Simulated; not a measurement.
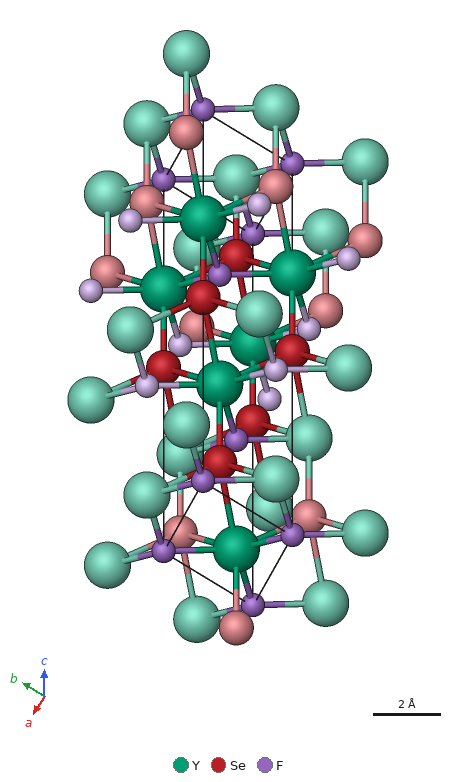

Fig. 1: The structure as given in the input (ball-and-stick view of the cell 3 times as large as that of the calculation, set on its symmetry axes, seen at an oblique angle; neighbours outside the cell are drawn fainter).

# Geometry relaxation, with input and output: YSeF

YSeF (R3m, 3 atoms in the cell), computed with DFT PBE+D3(BJ), scalar-relativistic, plane waves, PAW, no spin polarisation.

The structure was made by a generator, so it may or may not be a known phase.

### The input
```yaml
crystal:
  lattice:
    - [1.9969357564, 1.1529313965, 4.5084559582]
    - [-1.9969357564, 1.1529313965, 4.5084559582]
    - [0.0, -2.305862793, 4.5084559582]
  atoms:
    - { symbol: "Y", position: [0.7088474183, 0.7088474183, 0.7088474183] }
    - { symbol: Se, position: [0.4968709024, 0.4968709024, 0.4968709024] }
    - { symbol: F, position: [0.0032740294, 0.0032740294, 0.0032740294] }
basis:
  ecutwfc: 420
kpoints:
  mp_grid: { grid: [6, 6, 6] }
hamiltonian:
  xc: pbe
  dispersion: d3bj
scf:
  occupations: { method: fixed }
output:
  forces: true
  stress: true
  eigenvalues: true
relax:
  adjacent_minimum: "off"
  f_tol: 0.001
  max_steps: 60
  cell: { stress_tol: 0.01 }
```

Run on 1 thread of Arm Neoverse V1, 24 GiB of memory available, shared host.

Launched with:
```bash
dft run input.yaml --threads 1 --pin off --max-ram 2560MiB --backend cpu --events-out ev --progress --plain --runs-dir out
```

### Log
```
Engine: dft, aarch64-unknown-linux-gnu
Pseudopotentials: kind: paw
Pseudopotential: Y, paw, valence charge 11, recommended cutoff 420 eV (normal), Y.paw
Pseudopotential: Se, paw, valence charge 16, recommended cutoff 420 eV (normal), Se.paw
Pseudopotential: F, paw, valence charge 7, recommended cutoff 420 eV (normal), F.paw
Functional definition: PBE
  parameter kappa = 0.804
  parameter beta = 0.06672455060314922
  exchange = pbe_x(kappa = kappa, mu = beta*pi^2/3)
  correlation = pbe_c(beta = beta)
Crystal: 3 atoms, lattice volume = 62.280 Å³
Basis set: ecut = 420 eV, 1251 PW (Γ), exchange–correlation on 72×72×72 points (8 copies of the dense FFT grid, shifted against one another)
Bands: 21, of which v1, the nominal top of the filled ones, is band 17 counted from 1 (16 counted from 0)
Symmetry: 6 space group operations
Space group: R3m (ITA 160), of the structure as read, at distance tolerance 4.0e-5 Å
k-points: 32 of 216 (time reversal used)
Non-local potential: Y, projectors of the file, l = 0: 3, l = 1: 2, l = 2: 2, l = 3: 1
Non-local potential: Se, projectors of the file, l = 0: 2, l = 1: 2, l = 2: 3, l = 3: 1
Non-local potential: F, projectors of the file, l = 0: 2, l = 1: 2, l = 2: 1
PAW form: soft (Blöchl's): semilocal exchange-correlation on the pseudo side does not see the compensation charge
PAW one-centre angular grid: Y, 590 points (default); XC on 64 Gauss nodes
PAW one-centre angular grid: Se, 590 points (default); XC on 64 Gauss nodes
PAW one-centre angular grid: F, 110 points (default); XC on 64 Gauss nodes
Initial density: superposition of atomic densities (neutral atoms: chi_scale 0, normalization atom), corrected by the library's trained network
Initial wavefunctions: pseudopotential atomic-orbital guess
Functional: x = pbe(κ = 0.804, μ = 0.2195149727645171), c = pbe(β = 0.06672455060314922)
SCF iter   1: F=—  HF=-10132.425058 eV  |F-HF|=—  |Δ(HF+E_count)|=         —  Δρ=2.90e-3  dr2=6.09e-3  ethr=1.77e-3  ⟨swp⟩=4.4  Hψ=2631  notcnv=0  defer=33
preconditioner: auto → none  [insulator: Δε(μ)=2.786 eV  Ē_g=8.682 eV  n_scr=14 (ndim 8)  ℏωp=17.6 eV  f_vac=0.057  ε∞_Penn≈5.1]
SCF iter   2: F=—  HF=-10132.424132 eV  |F-HF|=—  |Δ(HF+E_count)|=   9.26e-4  Δρ=2.69e-3  dr2=2.46e-3  ethr=1.79e-5  ⟨swp⟩=2.0  Hψ=1349  notcnv=0  defer=60
SCF iter   3: F=—  HF=-10132.423697 eV  |F-HF|=—  |Δ(HF+E_count)|=   4.36e-4  Δρ=7.15e-4  dr2=1.61e-4  ethr=7.23e-6  ⟨swp⟩=2.0  Hψ=1090  notcnv=0  defer=62
SCF iter   4: F=—  HF=-10132.423927 eV  |F-HF|=—  |Δ(HF+E_count)|=   2.30e-4  Δρ=2.16e-4  dr2=2.13e-5  ethr=4.72e-7  ⟨swp⟩=2.0  Hψ=1058  notcnv=0  defer=62
SCF iter   5: F=—  HF=-10132.423945 eV  |F-HF|=—  |Δ(HF+E_count)|=   1.85e-5  Δρ=7.08e-5  dr2=1.29e-6  ethr=6.27e-8  ⟨swp⟩=2.0  Hψ=888  notcnv=0
SCF iter   6: F=—  HF=-10132.423949 eV  |F-HF|=—  |Δ(HF+E_count)|=   3.43e-6  Δρ=1.68e-5  dr2=1.58e-7  ethr=3.78e-9  ⟨swp⟩=2.0  Hψ=1024  notcnv=0
SCF iter   7: F=-10132.423949 eV  HF=-10132.423949 eV  |F-HF|=2.17e-8  |Δ(HF+E_count)|=   1.44e-7  Δρ=5.01e-6  dr2=1.05e-8  ethr=2.94e-10  ⟨swp⟩=6.1  Hψ=3018  notcnv=0
SCF 1 converged in 7 iterations: F = -10132.423949 eV  dr2 = 1.05e-8
  greatest PAW one-centre occupation: 1.000 electrons in one spin orbital (limit 2), on the Se atom at site 1 (counted from 0), in its partial waves of l = 2
relax step   1: F+E_penalty+E_count = -10132.42394906 eV  Δ(F+E_penalty+E_count) = +0.000e0 eV  max|allowed force component| = 9.358e-4 eV/Å  Δτ_max = 0.0000 Å  P = -0.016 GPa  Ω = 62.280 Å³  (7 SCF iters, dr2 threshold 1.00e-7 eV, accepted)
Crystal: 3 atoms, lattice volume = 62.258 Å³
Initial density: handed on by an earlier stage of this run
Initial wavefunctions: those handed on with the density
iter 1 solved again at ethr=6.05e-9 eV; its pass at ethr=3.10e-3 eV (dr2=2.06e-6 eV) is discarded
SCF iter   1: F=—  HF=-10132.423973 eV  |F-HF|=—  |Δ(HF+E_count)|=         —  Δρ=5.89e-5  dr2=2.27e-6  ethr=6.05e-9  ⟨swp⟩=2.2  Hψ=2980  notcnv=0
preconditioner: auto → none  [insulator: Δε(μ)=2.765 eV  Ē_g=8.712 eV  n_scr=14 (ndim 8)  ℏωp=17.6 eV  f_vac=0.058  ε∞_Penn≈5.1]
SCF iter   2: F=—  HF=-10132.423975 eV  |F-HF|=—  |Δ(HF+E_count)|=   2.25e-6  Δρ=4.16e-5  dr2=6.08e-7  ethr=6.05e-9  ⟨swp⟩=2.0  Hψ=1023  notcnv=0
SCF iter   3: F=—  HF=-10132.423975 eV  |F-HF|=—  |Δ(HF+E_count)|=   1.21e-7  Δρ=1.23e-5  dr2=7.71e-8  ethr=1.79e-9  ⟨swp⟩=2.0  Hψ=998  notcnv=0
SCF iter   4: F=—  HF=-10132.423975 eV  |F-HF|=—  |Δ(HF+E_count)|=   2.59e-9  Δρ=4.45e-6  dr2=8.32e-9  ethr=2.27e-10  ⟨swp⟩=2.0  Hψ=846  notcnv=0
SCF iter   5: F=-10132.423975 eV  HF=-10132.423975 eV  |F-HF|=6.58e-10  |Δ(HF+E_count)|=   3.04e-9  Δρ=1.45e-6  dr2=7.61e-10  ethr=3.22e-12  ⟨swp⟩=5.0  Hψ=3462  notcnv=0
SCF 2 converged in 5 iterations: F = -10132.423975 eV  dr2 = 7.61e-10
relax step   2: F+E_penalty+E_count = -10132.42397499 eV  Δ(F+E_penalty+E_count) = -2.593e-5 eV  max|allowed force component| = 1.819e-3 eV/Å  Δτ_max = 0.0004 Å  P = +0.007 GPa  Ω = 62.258 Å³  energy of the carried Pulay correction = +2.527e-5 eV  (5 SCF iters, dr2 threshold 1.10e-9 eV, accepted)
Crystal: 3 atoms, lattice volume = 62.265 Å³
iter 1 solved again at ethr=1.44e-9 eV; its pass at ethr=3.10e-3 eV (dr2=4.89e-7 eV) is discarded
SCF iter   1: F=—  HF=-10132.423964 eV  |F-HF|=—  |Δ(HF+E_count)|=         —  Δρ=3.42e-5  dr2=5.32e-7  ethr=1.44e-9  ⟨swp⟩=1.1  Hψ=2643  notcnv=0
preconditioner: auto → none  [insulator: Δε(μ)=2.766 eV  Ē_g=8.713 eV  n_scr=14 (ndim 8)  ℏωp=17.6 eV  f_vac=0.058  ε∞_Penn≈5.1]
SCF iter   2: F=—  HF=-10132.423966 eV  |F-HF|=—  |Δ(HF+E_count)|=   2.68e-6  Δρ=1.74e-5  dr2=1.05e-7  ethr=1.44e-9  ⟨swp⟩=2.0  Hψ=1017  notcnv=0
SCF iter   3: F=—  HF=-10132.423966 eV  |F-HF|=—  |Δ(HF+E_count)|=   2.30e-8  Δρ=7.92e-6  dr2=2.48e-8  ethr=3.09e-10  ⟨swp⟩=2.0  Hψ=1007  notcnv=0
SCF iter   4: F=—  HF=-10132.423966 eV  |F-HF|=—  |Δ(HF+E_count)|=   5.99e-9  Δρ=2.14e-6  dr2=5.32e-10  ethr=7.28e-11  ⟨swp⟩=2.0  Hψ=999  notcnv=0
SCF iter   5: F=-10132.423966 eV  HF=-10132.423966 eV  |F-HF|=1.82e-11  |Δ(HF+E_count)|=  2.95e-10  Δρ=7.26e-7  dr2=8.38e-11  ethr=1.00e-12  ⟨swp⟩=5.0  Hψ=2767  notcnv=0
SCF 3 converged in 5 iterations: F = -10132.423966 eV  dr2 = 8.38e-11
relax step   3: F+E_penalty+E_count = -10132.42396645 eV  Δ(F+E_penalty+E_count) = +8.537e-6 eV  max|allowed force component| = 6.480e-5 eV/Å  Δτ_max = 0.0002 Å  P = +0.000 GPa  Ω = 62.265 Å³  energy of the carried Pulay correction = +1.621e-5 eV  (5 SCF iters, dr2 threshold 2.63e-10 eV, accepted)
Initial wavefunctions: pseudopotential atomic-orbital guess (no wavefunctions were taken with the density)
iter 1 solved again at ethr=4.42e-8 eV; its pass at ethr=3.10e-3 eV (dr2=1.50e-5 eV) is discarded
SCF iter   1: F=—  HF=-10132.423919 eV  |F-HF|=—  |Δ(HF+E_count)|=         —  Δρ=4.00e-6  dr2=1.43e-9  ethr=4.42e-8  ⟨swp⟩=3.0  Hψ=4549  notcnv=0  defer=62
eigensolver tolerance schedule: the retry pair's looser diagonalisation over-reported the residual by 10511.80 of it (diagonalisation noise at 0.18 of the residual, at the tolerance the schedule requests for it); recorded, not acted on — ethr = c·dr2/N_el stays at c = 1.0e-1
preconditioner: auto → none  [insulator: Δε(μ)=2.766 eV  Ē_g=8.712 eV  n_scr=14 (ndim 8)  ℏωp=17.6 eV  f_vac=0.058  ε∞_Penn≈5.1]
SCF iter   2: F=—  HF=-10132.423922 eV  |F-HF|=—  |Δ(HF+E_count)|=   2.61e-6  Δρ=1.62e-6  dr2=3.74e-10  ethr=4.20e-12  ⟨swp⟩=2.8  Hψ=1308  notcnv=0  defer=10
SCF iter   3: F=—  HF=-10132.423922 eV  |F-HF|=—  |Δ(HF+E_count)|=  4.35e-10  Δρ=8.13e-7  dr2=8.41e-11  ethr=1.10e-12  ⟨swp⟩=2.1  Hψ=938  notcnv=0  defer=10
SCF iter   4: F=—  HF=-10132.423922 eV  |F-HF|=—  |Δ(HF+E_count)|=  1.07e-10  Δρ=2.30e-7  dr2=1.98e-11  ethr=1.00e-12  ⟨swp⟩=2.0  Hψ=931  notcnv=0  defer=10
SCF iter   5: F=-10132.423922 eV  HF=-10132.423922 eV  |F-HF|=0.00e0  |Δ(HF+E_count)|=    0.00e0  Δρ=4.85e-8  dr2=5.67e-13  ethr=1.00e-12  ⟨swp⟩=6.8  Hψ=3329  notcnv=0
SCF 4 converged in 5 iterations: F = -10132.423922 eV  dr2 = 5.67e-13
relax step   4: F+E_penalty+E_count = -10132.42392178 eV  Δ(F+E_penalty+E_count) = +4.467e-5 eV  max|allowed force component| = 7.661e-5 eV/Å  Δτ_max = 0.0000 Å  P = -0.000 GPa  Ω = 62.265 Å³  stress off target by 1.76e-3 GPa  SCF on the basis re-selected at this cell (its energy is not comparable with the rows above)  (5 SCF iters)
```

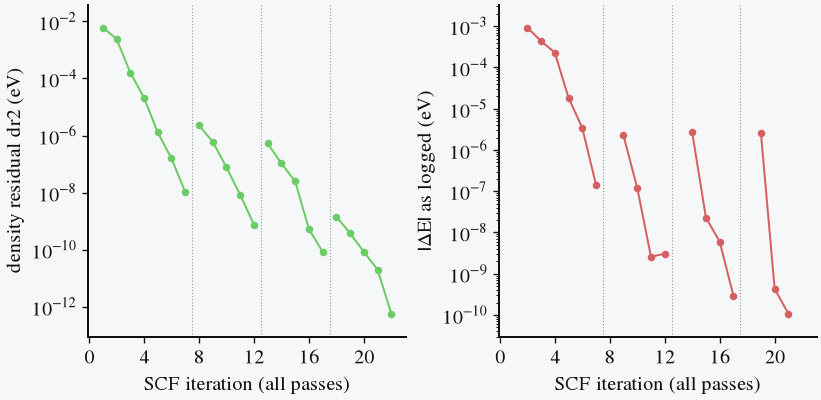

Fig. 2: Convergence of the self-consistent field: density residual dr2 and size of the energy change against the SCF iteration. The dotted lines part the SCF passes of the relaxation: geometry steps, rejected trials and re-solves on a re-selected basis. The passes take 7, 5, 5 and 5 iterations.

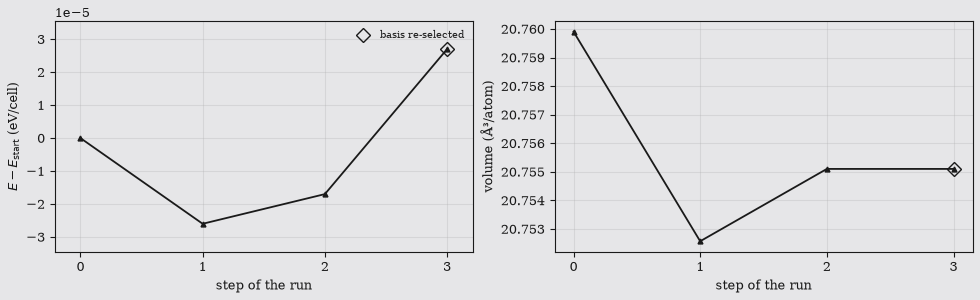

Fig. 3: Progress of the relaxation, step by step (the first geometry is step 0 here and step 1 in the log). No atom moves by more than 0.005 Å. The cell doesn't change. The space group stays R3m (No. 160). The energy falls by next to nothing (0.0 meV per cell of the calculation) in 2 geometry steps. The largest force component goes from 0.00094 to under 0.0001 eV/Å. Pressure: −0.02 GPa at the start and 0.00 GPa at the end. A last SCF at the same geometry on a re-selected plane-wave basis shifts the energy by +0.0 meV per cell of the calculation. (Atoms are counted from 1 in the order of the input.)

```
basis re-selected at this cell: Δ(F+E_penalty+E_count) = +4.467e-5 eV, ΔP = -0.001 GPa vs the last step (what re-selecting the basis moved, of the pressure what is left beyond the Pulay correction that the steps carried, after the strain that the cell walked since its last selection, with what the two solves' SCF thresholds leave and, on support functions, any second-order correction that the steps lacked; it is no measure of the basis error at this ecutwfc). This SCF's stress stands 1.76e-3 GPa from its target on what of the cell is left free (relax.cell.stress_tol is 1.00e-2 GPa) and its largest allowed force component is 7.66e-5 eV/Å (relax.f_tol is 1.00e-3 eV/Å): within both
SCF converged after 5 iterations
Free energy (F): -10132.423922 eV
Harris-Foulkes:  -10132.423922 eV  (|F-HF|=0.00e0)
Internal energy: -10132.423922 eV  (E = F + TS)
E sigma→0 (E₀):  -10132.423922 eV
Fermi energy:    7.907921 eV
--- Per-component energies (eV) ---
  E_band       = -511.890551
  E_kinetic    = 631.991995
  E_local      = -3666.047234  (includes V_loc(G=0)·N_el)
  E_nonlocal   = -474.189379
  E_hartree    = 1648.590296
  E_xc         = -359.630496
  E_vxc        = -402.501465  (∫ρ·V_xc dr)
  E_paw        = -4936.062605  (= ΣΔE_a)
  E_vpaw       = 101.673464  (= ΣTr[D̂ρ^β])
  E_aug_tail   = 0.001479  (compensation charges beyond the density's cutoff)
  E_ewald      = -2976.302686
  E_disp       = -0.775291  (pairwise vdW)
  E_smearing   = -0.000000  (= −TS)
  E_closure    = 0.000000  (closes the sum)
  Σ components = -10132.423922   (vs F -10132.423922, Δ=0.00e0)
--- Forces (eV/Å), atoms counted from 1 ---
  atom   1  Y     -0.00000000    -0.00000000    -0.00006503
  atom   2  Se     0.00000000     0.00000000    -0.00001139
  atom   3  F      0.00000000    -0.00000000     0.00007671
  max |Σ_I F_I| component: 2.93e-7 eV/Å
--- Stress (GPa, compression-positive) ---
       -0.001175       0.000000      -0.000000
        0.000000      -0.001175      -0.000000
       -0.000000      -0.000000       0.001764
  P = ⅓ Tr σ = -0.0002 GPa (-0.002 kbar)
--- Band table (eV; the first three rows and the last of 32) ---
  k-point 0: bands = ["-37.7163", "-37.7079", "-37.7079", "-37.6798", "-37.6798", "-34.1495", "-15.6578", "-14.0905", "-14.0905", "-14.0073", "-3.5681", "2.2442", "2.2442", "2.8230", "6.5940", "7.7683", "7.7683", "11.6510", "11.6510", "11.6697", "13.3548"]
  k-point 1: bands = ["-37.7163", "-37.7080", "-37.7080", "-37.6798", "-37.6797", "-34.1450", "-15.8143", "-14.1169", "-14.1042", "-13.8328", "-3.4881", "2.2848", "2.3523", "2.9319", "6.4445", "7.1688", "7.5079", "11.3843", "11.9814", "12.4368", "13.1185"]
  k-point 2: bands = ["-37.7162", "-37.7082", "-37.7080", "-37.6799", "-37.6796", "-34.1361", "-16.0721", "-14.1313", "-14.0997", "-13.6135", "-3.2901", "2.3613", "2.5707", "3.1165", "5.8575", "6.6133", "7.1027", "11.0012", "12.4943", "12.7870", "13.1274"]
  k-point 31: bands = ["-37.7163", "-37.7079", "-37.7079", "-37.6798", "-37.6798", "-34.1488", "-15.6637", "-14.0929", "-14.0929", "-14.0481", "-3.3337", "2.2777", "2.2777", "3.3675", "5.4028", "7.9079", "7.9079", "10.7089", "11.5483", "11.5483", "13.7895"]
--- Relaxed structure (3 steps of the walk, 3 accepted, 1 SCFs on fresh bases) ---
  F+E_penalty+E_count = -10132.42392178 eV   max|allowed force component| = 7.661e-5 eV/Å   (the final SCF, on the basis selected at the relaxed cell)
  cell:  # Å, volume = 62.2653 Å³
    - [1.9966674170298029, 1.1527764707043113, 4.508626478440179]
    - [-1.9966674170298029, 1.1527764707043113, 4.508626478440179]
    - [-5.58051530612243e-20, -2.305552941408623, 4.508626478440179]
  atoms:
    - { symbol: Y, position: [0.708842634406794, 0.708842634406794, 0.708842634406794] }
    - { symbol: Se, position: [0.49688310978719724, 0.49688310978719724, 0.49688310978719724] }
    - { symbol: F, position: [0.0032666059060088874, 0.0032666059060088874, 0.0032666059060088874] }
```

### Trajectory as extended XYZ (Å, eV, eV/Å), 4 frames, from step=1 to step=4
```
3
Lattice="1.9969 1.1529 4.5085 -1.9969 1.1529 4.5085 0.0000 -2.3059 4.5085" Properties=species:S:1:pos:R:3:forces:R:3 step=1 energy=-10132.42395 pressure_GPa=-0.02
Y     0.0000    0.0000    9.5874    0.0000   0.0000  -0.0009
Se    0.0000    0.0000    6.7204    0.0000   0.0000   0.0007
F     0.0000    0.0000    0.0443    0.0000   0.0000   0.0002
3
Lattice="1.9966 1.1527 4.5085 -1.9966 1.1527 4.5085 0.0000 -2.3055 4.5085" Properties=species:S:1:pos:R:3:forces:R:3 step=2 energy=-10132.42397 pressure_GPa=0.01
Y     0.0000    0.0000    9.5874    0.0000   0.0000   0.0005
Se    0.0000    0.0000    6.7207    0.0000   0.0000  -0.0018
F     0.0000    0.0000    0.0439    0.0000   0.0000   0.0013
3
Lattice="1.9967 1.1528 4.5086 -1.9967 1.1528 4.5086 0.0000 -2.3056 4.5086" Properties=species:S:1:pos:R:3:forces:R:3 step=3 energy=-10132.42397 pressure_GPa=0.00
Y     0.0000    0.0000    9.5877    0.0000   0.0000  -0.0001
Se    0.0000    0.0000    6.7208    0.0000   0.0000   0.0000
F     0.0000    0.0000    0.0442    0.0000   0.0000   0.0001
3
Lattice="1.9967 1.1528 4.5086 -1.9967 1.1528 4.5086 0.0000 -2.3056 4.5086" Properties=species:S:1:pos:R:3:forces:R:3 step=4 energy=-10132.42392 pressure_GPa=-0.00
Y     0.0000    0.0000    9.5877    0.0000   0.0000  -0.0001
Se    0.0000    0.0000    6.7208    0.0000   0.0000   0.0000
F     0.0000    0.0000    0.0442    0.0000   0.0000   0.0001
```

### Key numbers

| quantity | value |
| --- | --- |
| outcome | converged |
| space group (tolerance 0.01 Å) | R3m (160) |
| electrons treated | 34 |
| free energy | −10132.4239 eV |
| Fermi energy | 7.908 eV |
| gap on the k-point mesh | 2.77 eV |
| pressure | 0.00 GPa |
| final volume | 62.27 Å³ |
| largest force (length of the vector) at the end | under 0.001 eV/Å |
| final cell | a = 5.064 Å, b = 5.064 Å, c = 5.064 Å, α = 46.44°, β = 46.44°, γ = 46.44° |
| wall time | 19 s |
| peak memory | 0.39 GiB |
